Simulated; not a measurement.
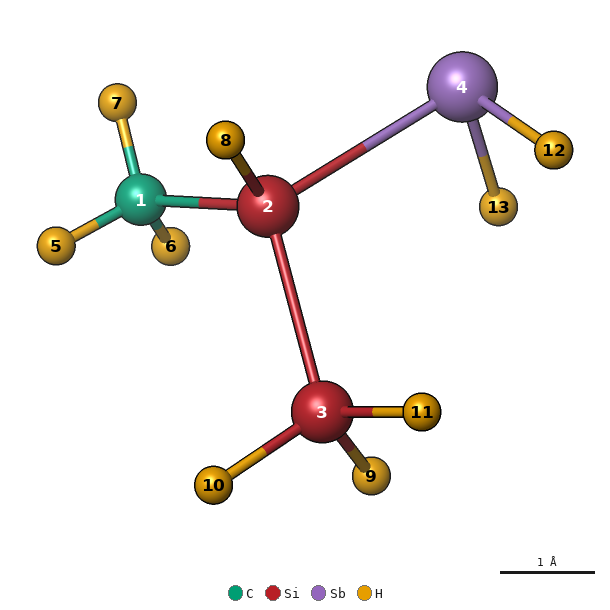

The view is orthographic, and the bar gives the scale. The computed structure is the end point of a PBE0-D4/def2-TZVP optimisation. No frequency run is at hand to confirm it as a minimum.

Write Cartesian coordinates in Å in the frame of the picture: x to the right, y up, z towards the viewer, origin at the mean of the atomic positions.

```xyz
13
CH9SbSi2
C   -1.64   0.64  -0.94
Si  -0.28   0.56   0.36
Si   0.30  -1.63   0.90
Sb   1.80   1.84  -0.49
H   -2.54   0.14  -0.58
H   -1.32   0.14  -1.86
H   -1.89   1.67  -1.19
H   -0.73   1.27   1.59
H    0.83  -2.31  -0.31
H   -0.86  -2.41   1.41
H    1.37  -1.63   1.94
H    2.77   1.17   0.74
H    2.18   0.56  -1.56
```

Timing: a run of the PBE0-D4/def2-TZVP relaxation behind this (13 atoms in its input) took 65 s on 4 threads of Arm Neoverse N1. The host was shared, and the program was a development build.
